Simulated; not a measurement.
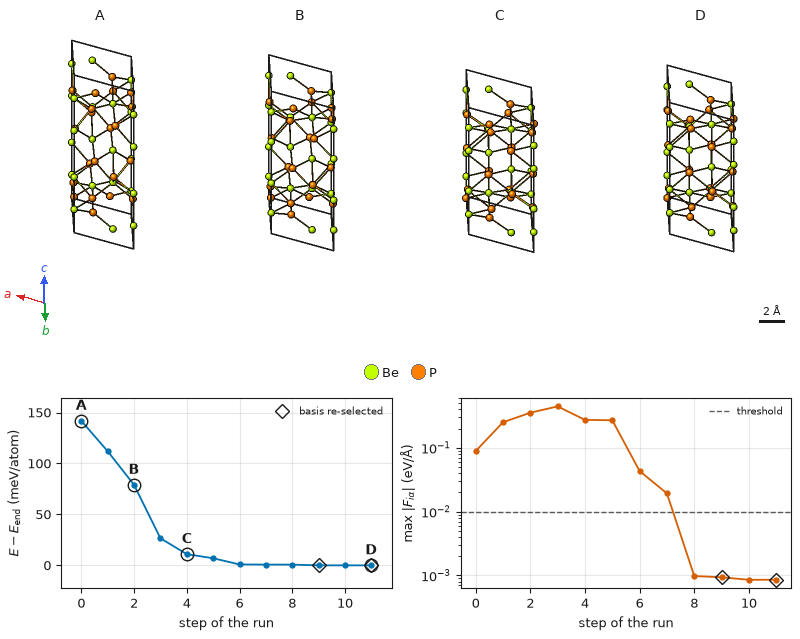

Frames of a relaxation of solid Be$_{2}$P$_{3}$ (built on the corundum_167 type), marked on the history of the run. A ball-and-stick model of the conventional cell (3 times the calculation's cell), seen from a free direction. Lengths and directions refer to the drawn axes.

Case: corundum type (R-3c, No. 167).

The calculation used an electronic-structure code, DFT PBE, scalar-relativistic, plane waves, PAW. (plane-wave cutoff 420 eV; k-point mesh 12 × 12 × 12; occupations gaussian; smearing width 0.1 eV; no spin polarisation; cell and atoms relaxed; force threshold 0.01 eV/Å; at most 80 steps)

Describe the path.

The energy falls by 142 meV per atom in 9 accepted moves (11 points after the start). Largest force component: 0.089 eV/Å at the start, 0.00086 eV/Å at the end. Pressure: 1.42 GPa at the start and 0.00 GPa at the end. At 2 points the geometry stayed and the basis and grid were re-selected for the new cell (energy shift of 0.7 meV per atom at most each time). The largest moves relative to the cell, 0.23 Å, are those of P atoms. By element the largest moves are P 0.23 Å, Be 0.17 Å. The volume changes by −3.2 %, with a = b 5.569 → 5.999 Å (+7.7 %), c 15.205 → 12.685 Å (−16.6 %). Among the contacts that change: Be–Be 3.107 → 2.252 Å, P–P 2.954 → 3.577 Å, P–P 3.189 → 2.888 Å, Be–P 2.307 → 2.352 Å. Among the angles between lasting bonds that change: Be–P–Be 84.7° → 57.2°, P–Be–P 79.6° → 99.0°, P–Be–P 164.2° → 177.6°. The space group stays R-3c (No. 167). Energy changes below include the shifts from bases selected anew. From step 0 to 2: P atoms move most (0.04 Å), volume −0.6 %, energy −62.9 meV per atom. From step 2 to 4: P atoms move most (0.23 Å), volume −3.3 %, energy −68.0 meV per atom. From step 4 to 11: Be and P atoms move most (0.04 Å), volume +0.7 %, energy −11.0 meV per atom.

| step | E − E(0), meV/atom | largest force component, eV/Å | pressure, GPa | volume, Å³/atom | note |
| --- | --- | --- | --- | --- | --- |
| 0 | 0.00 | 0.0892 | 1.42 | 13.614 |  |
| 1 | -29.84 | 0.2524 | 0.49 | 13.655 |  |
| 2 | -62.85 | 0.3565 | 0.39 | 13.533 |  |
| 3 | -115.27 | 0.4470 | -0.05 | 13.383 |  |
| 4 | -130.85 | 0.2751 | 0.12 | 13.090 |  |
| 5 | -134.89 | 0.2712 | -1.64 | 13.451 |  |
| 6 | -140.96 | 0.0434 | 0.40 | 13.114 |  |
| 7 | -141.12 | 0.0193 | -0.20 | 13.192 |  |
| 8 | -141.15 | 0.0010 | 0.01 | 13.165 |  |
| 9 | -141.84 | 0.0009 | 0.10 | 13.165 | same geometry, new basis |
| 10 | -141.85 | 0.0009 | 0.00 | 13.178 |  |
| 11 | -141.85 | 0.0009 | 0.00 | 13.178 | same geometry, new basis |

Run time: the PBE cell relaxation behind this (10 atoms in its input) took 4.2 min (wall time) on one thread of Intel Xeon 6975P-C (Granite Rapids), with a peak memory of 0.87 GiB. Command: `dft run input.yaml --threads 1 --pin off --max-ram 2560MiB --backend cpu --events-out ev --progress --plain --runs-dir out`. The host was shared, so the time is rough. The program was a development build.
